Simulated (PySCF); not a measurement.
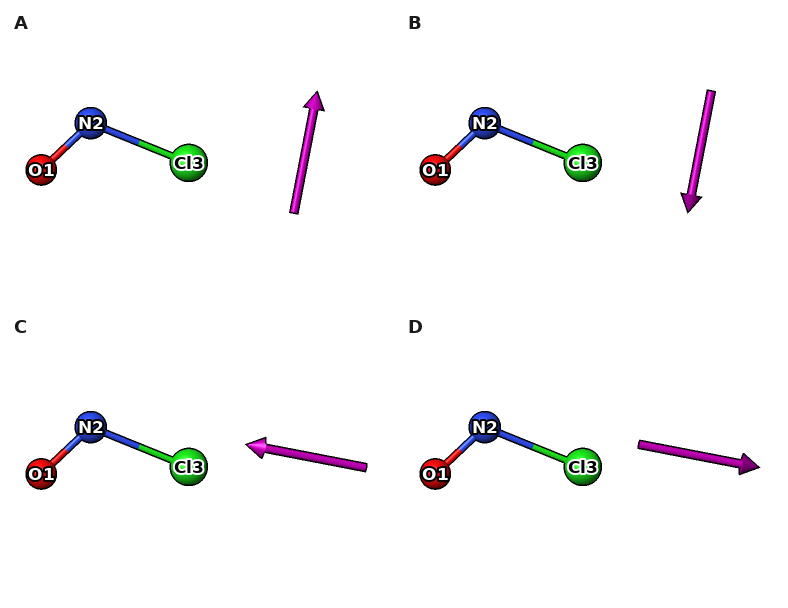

The same molecule four times, each with an arrow. The computed structure is the end point of a GFN2-xTB optimisation. No frequency run is at hand to confirm it as a minimum. Level of theory: PBE0/pcSseg-1, gas phase (PySCF 2.14.0).

Question: Which arrow points along the dipole moment, from the negative to the positive end?

Answer: C. The dipole moment is 0.45 D; it points from the side of Cl3 to the side of O1 (the outermost atoms at the two ends).

Cost: the PBE0/pcSseg-1 NMR shielding run behind this (3 atoms in its input) needed 4.1 s of wall time on one thread (processor not recorded).
